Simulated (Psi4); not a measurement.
Single-point calculation of SCl2O2

- system: SCl2O2
- method: HF/def2-TZVP, RHF (Psi4 1.11)

The geometry comes from this level: PBE0-D4/def2-TZVP.

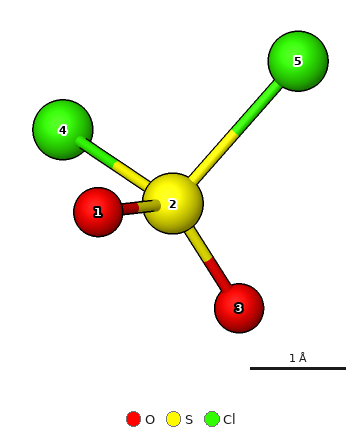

Fig. 1: The input geometry (ball-and-stick view, seen at a tilt; atoms are numbered from 1 in the order of the input). Bond lengths as drawn: Cl–S 2.01 Å and O–S 1.42 Å.

Key numbers

| quantity | value |
| --- | --- |
| outcome | converged |
| total energy | −1466.302751 hartree |
| basis functions | 173 |
| HOMO | −13.63 eV |
| LUMO | 1.08 eV |
| dipole moment | 2.39 D |
| hardware | 1 thread of INTEL XEON PLATINUM @ 2.10GHz (Emerald Rapids), 24 GiB of memory available, shared host |
| wall time | 3.6 s |
| peak memory | 0.34 GiB |

Input file (job.py)
```python
import psi4

psi4.set_memory(1600000000)
psi4.set_num_threads(1)
psi4.set_output_file('cl2o2s.out', False)

geom = psi4.geometry("""
0 1
O      0.866100     0.300300    -1.246600
S     -0.068500     0.126800    -0.197800
O     -1.381700     0.653700    -0.241000
Cl    -0.209600    -1.845200     0.179900
Cl     0.793700     0.764400     1.505600
symmetry c1
""")

psi4.set_options({
    'basis': 'def2-TZVP',
    'scf_type': 'df',
    'damping_percentage': 30,
})

energy_value, wavefunction = psi4.energy("scf", return_wfn=True)
print(f'total energy {energy_value:.8f} hartree = {energy_value * 27.211386:.5f} eV')
```

Run as:
```bash
python job.py
```

Output
```
Psi4 1.11 release

   => Loading Basis Set <=

    Name: DEF2-TZVP
    Role: ORBITAL
    Keyword: BASIS

         ---------------------------------------------------------
                                   SCF
                              RHF Reference
                        1 Threads,   1525 MiB Core
         ---------------------------------------------------------

  ==> Geometry <==

    Molecular point group: c1
    Full point group: C1

    Geometry (in Angstrom), charge = 0, multiplicity = 1:

       Center              X                  Y                   Z               Mass
    ------------   -----------------  -----------------  -----------------  -----------------
         O            0.791504993239     0.438322279449    -1.461850002879    15.994914619570
         S           -0.143095006761     0.264822279449    -0.413050002879    31.972071174400
         O           -1.456295006761     0.791722279449    -0.456250002879    15.994914619570
         CL          -0.284195006761    -1.707177720551    -0.035350002879    34.968852682000
         CL           0.719104993239     0.902422279449     1.290349997121    34.968852682000

  Running in c1 symmetry.

  Rotational constants: A =      0.11620  B =      0.07772  C =      0.06410 [cm^-1]
  Rotational constants: A =   3483.62069  B =   2330.09741  C =   1921.76463 [MHz]
  Nuclear repulsion =  404.866142157148261

  Charge       = 0
  Multiplicity = 1
  Electrons    = 66
  Nalpha       = 33
  Nbeta        = 33

  ==> Algorithm <==

  SCF Algorithm Type is DF.
  DIIS enabled.
  MOM disabled.
  Fractional occupation disabled.
  Guess Type is SAD.
  Energy threshold   = 1.00e-06
  Density threshold  = 1.00e-06
  Integral threshold = 1.00e-12

  ==> Primary Basis <==

  Basis Set: DEF2-TZVP
    Blend: DEF2-TZVP
    Number of shells: 61
    Number of basis functions: 173
    Number of Cartesian functions: 198
    Spherical Harmonics?: true
    Max angular momentum: 3

   => Loading Basis Set <=

    Name: (DEF2-TZVP AUX)
    Role: JKFIT
    Keyword: DF_BASIS_SCF

  ==> Integral Setup <==

  DFHelper Memory: AOs need 0.123 GiB; user supplied 1.118 GiB.
  SCF_SUBTYPE=INCORE selected. In-core MEM_DF algorithm will be used.
  Using in-core AOs.

  ==> MemDFJK: Density-Fitted J/K Matrices <==

    J tasked:                   Yes
    K tasked:                   Yes
    wK tasked:                   No
    Memory [MiB]:              1144
    Algorithm:                 Core
    Schwarz Cutoff:           1E-12
    Mask sparsity (%):       4.1832
    Fitting Condition:        1E-10

   => Auxiliary Basis Set <=

  Basis Set: (DEF2-TZVP AUX)
    Blend: DEF2-UNIVERSAL-JKFIT
    Number of shells: 164
    Number of basis functions: 538
    Number of Cartesian functions: 651
    Spherical Harmonics?: true
    Max angular momentum: 4

  Minimum eigenvalue in the overlap matrix is 1.3518678470E-03.
  Reciprocal condition number of the overlap matrix is 2.6695569715E-04.
    Using symmetric orthogonalization.

  ==> Pre-Iterations <==

  SCF Guess: Superposition of Atomic Densities via on-the-fly atomic UHF (no occupation information).

   -------------------------
    Irrep   Nso     Nmo
   -------------------------
     A        173     173
   -------------------------
    Total     173     173
   -------------------------

  ==> Iterations <==

                           Total Energy        Delta E     RMS |[F,P]|

   @DF-RHF iter SAD: -1466.62286482723221   -1.46662e+03   0.00000e+00
   @DF-RHF iter   1: -1466.06592824068935    5.56937e-01   4.51232e-03 DIIS/ADIIS
   @DF-RHF iter   2: -1466.13878701814883   -7.28588e-02   3.95577e-03 DIIS/ADIIS/DAMP=30%
   @DF-RHF iter   3: -1466.80503061437730   -6.66244e-01   5.64955e-04 DIIS/ADIIS/DAMP=30%
   @DF-RHF iter   4: -1466.33643271710002    4.68598e-01   7.12763e-04 DIIS/ADIIS/DAMP=30%
   @DF-RHF iter   5: -1466.38450191856350   -4.80692e-02   1.80493e-04 DIIS/ADIIS/DAMP=30%
   @DF-RHF iter   6: -1466.33440718147313    5.00947e-02   8.17200e-05 DIIS/DAMP=30%
   @DF-RHF iter   7: -1466.30826470475972    2.61425e-02   5.83535e-05 DIIS/DAMP=30%
   @DF-RHF iter   8: -1466.30697433428463    1.29037e-03   4.00021e-05 DIIS/DAMP=30%
   @DF-RHF iter   9: -1466.30553285970882    1.44147e-03   2.38245e-05 DIIS/DAMP=30%
   @DF-RHF iter  10: -1466.30504407155922    4.88788e-04   1.27984e-05 DIIS/DAMP=30%
   @DF-RHF iter  11: -1466.30434590059212    6.98171e-04   4.99672e-06 DIIS/DAMP=30%
   @DF-RHF iter  12: -1466.30344672540969    8.99175e-04   2.31101e-06 DIIS/DAMP=30%
   @DF-RHF iter  13: -1466.30301249098466    4.34234e-04   1.38796e-06 DIIS/DAMP=30%
   @DF-RHF iter  14: -1466.30294639212252    6.60989e-05   3.76201e-07 DIIS/DAMP=30%
   @DF-RHF iter  15: -1466.30279728136975    1.49111e-04   1.90799e-07 DIIS/DAMP=30%
   @DF-RHF iter  16: -1466.30277203274818    2.52486e-05   1.23570e-07 DIIS/DAMP=30%
   @DF-RHF iter  17: -1466.30275225956257    1.97732e-05   9.41615e-08 DIIS/DAMP=30%
   @DF-RHF iter  18: -1466.30275129859183    9.60971e-07   8.11956e-08 DIIS/DAMP=30%
  Energy and wave function converged.

  ==> Post-Iterations <==

    Orbital Energies [Eh]
    ---------------------

    Doubly Occupied:

       1A   -104.904878     2A   -104.904863     3A    -92.270119
       4A    -20.613511     5A    -20.613469     6A    -10.632926
       7A    -10.632908     8A     -9.236636     9A     -8.099508
      10A     -8.099494    11A     -8.097655    12A     -8.097640
      13A     -8.097586    14A     -8.097572    15A     -6.922635
      16A     -6.921936    17A     -6.920806    18A     -1.534609
      19A     -1.418278    20A     -1.204190    21A     -1.161089
      22A     -0.877847    23A     -0.745903    24A     -0.733754
      25A     -0.707099    26A     -0.588283    27A     -0.578066
      28A     -0.576141    29A     -0.550637    30A     -0.524268
      31A     -0.504967    32A     -0.502774    33A     -0.500936

    Virtual:

      34A      0.039839    35A      0.134462    36A      0.187836
      37A      0.211669    38A      0.327592    39A      0.353087
      40A      0.372590    41A      0.389157    42A      0.419334
      43A      0.426490    44A      0.451411    45A      0.465621
      46A      0.485827    47A      0.488212    48A      0.494986
      49A      0.495652    50A      0.546049    51A      0.551071
      52A      0.569323    53A      0.572686    54A      0.574864
      55A      0.602725    56A      0.623437    57A      0.637477
      58A      0.674604    59A      0.708261    60A      0.744314
      61A      0.803080    62A      0.830854    63A      0.854322
      64A      0.857478    65A      0.894139    66A      0.913368
      67A      0.995650    68A      1.015154    69A      1.087055
      70A      1.138478    71A      1.230536    72A      1.241417
      73A      1.476870    74A      1.556150    75A      1.557936
      76A      1.588705    77A      1.722479    78A      1.732233
      79A      1.745493    80A      1.821992    81A      1.822530
      82A      1.863621    83A      1.886577    84A      1.907169
      85A      1.986678    86A      2.013550    87A      2.019551
      88A      2.045634    89A      2.055462    90A      2.067195
      91A      2.088292    92A      2.099462    93A      2.114902
      94A      2.118086    95A      2.153429    96A      2.183229
      97A      2.200419    98A      2.249458    99A      2.309769
     100A      2.318944   101A      2.343325   102A      2.352756
     103A      2.354397   104A      2.356626   105A      2.364952
     106A      2.389796   107A      2.405203   108A      2.429832
     109A      2.467582   110A      2.487433   111A      2.503401
     112A      2.529221   113A      2.533317   114A      2.547732
     115A      2.589163   116A      2.594586   117A      2.650897
     118A      2.681475   119A      2.700337   120A      2.703316
     121A      2.759815   122A      2.857486   123A      2.967571
     124A      3.002240   125A      3.010324   126A      3.287834
     127A      3.317185   128A      3.359748   129A      3.372322
     130A      3.434756   131A      3.461269   132A      3.711844
     133A      3.870067   134A      4.018259   135A      4.530150
     136A      5.529704   137A      5.531732   138A      5.536975
     139A      5.542296   140A      5.559314   141A      5.637026
     142A      5.674398   143A      5.679512   144A      5.725580
     145A      5.899695   146A      5.926249   147A      6.114330
     148A      6.128361   149A      6.194606   150A      6.740914
     151A      6.764600   152A      6.812382   153A      6.852033
     154A      7.151854   155A      7.221683   156A      7.239221
     157A      7.254133   158A      7.388183   159A      7.449222
     160A      9.750031   161A      9.880191   162A     10.330445
     163A     11.422865   164A     11.434244   165A     11.447932
     166A     11.451730   167A     11.859722   168A     11.881747
     169A     22.388423   170A     25.253792   171A     25.417268
     172A     44.865019   173A     45.161777

    Final Occupation by Irrep:
              A
    DOCC [    33 ]
    NA   [    33 ]
    NB   [    33 ]

  @DF-RHF Final Energy: -1466.30275129859183

   => Energetics <=

    Nuclear Repulsion Energy =            404.8661421571482606
    One-Electron Energy =               -2830.5918627603409732
    Two-Electron Energy =                 959.4229693046007696
    Total Energy =                      -1466.3027512985918293

Computation Completed

Properties will be evaluated at   0.000000,   0.000000,   0.000000 [a0]

Properties computed using the SCF density matrix

 Multipole Moments:

 ------------------------------------------------------------------------------------
     Multipole            Electronic (a.u.)      Nuclear  (a.u.)        Total (a.u.)
 ------------------------------------------------------------------------------------

 L = 1.  Multiply by 2.5417464519 to convert [e a0] to [Debye]
 Dipole X            :          0.6684403           -0.4051014            0.2633388
 Dipole Y            :         -1.2366085            0.7495985           -0.4870100
 Dipole Z            :          1.9279418           -1.1689849            0.7589569
 Magnitude           :                                                    0.9394368

 ------------------------------------------------------------------------------------

	total time  =          3 seconds =       0.05 minutes
```

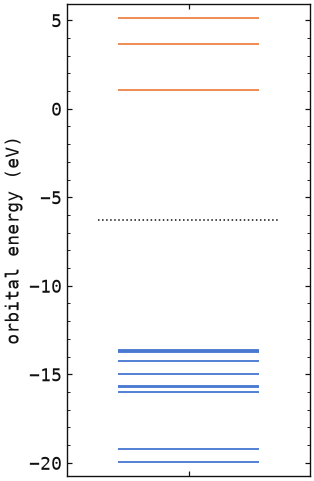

Fig. 2: Orbital energies near the frontier; the dotted line parts filled from empty levels, and levels within 0.02 eV of each other stand side by side. Highest filled −13.63 eV, lowest empty 1.08 eV, 14.71 eV apart.
